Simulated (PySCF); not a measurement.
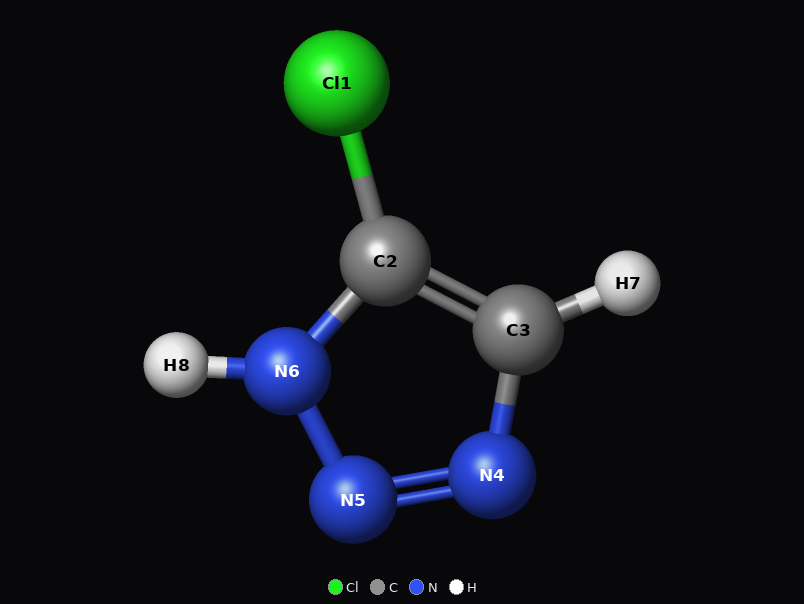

The geometry was computed by an optimisation with PBE0-D3(BJ)/def2-SVP. No frequency run is at hand to confirm it as a minimum. Properties computed with B3LYP/pcJ-1 indirect spin-spin coupling, non-relativistic, gas phase (PySCF 2.14.0). Isotopes: 13C, 1H, 15N.

Give the spin–spin coupling constants of these pairs, with the number of bonds between them: C2/N6, C2/C3, C3/N4, C3/H7, C2/N5, C3/N5, C3/N6, N4/N6, N5/H8, C3/H8, N5/H7.

```csv
pair,bonds apart,J (Hz)
"C2, N6",1,−19.1
"C2, C3",1,85.4
"C3, N4",1,9.7
"C3, H7",1,212.3
"C2, N5",2,−1.0
"C3, N5",2,2.7
"C3, N6",2,−15.3
"N4, N6",2,−1.3
"N5, H8",2,−8.7
"C3, H8",3,5.6
"N5, H7",3,−3.0
```

Cost: the B3LYP/pcJ-1 indirect spin-spin coupling run behind this (8 atoms in its input) took 18 s of wall time on one thread of AMD EPYC 7R43, with a peak memory of 0.81 GiB. The host was shared with other jobs.
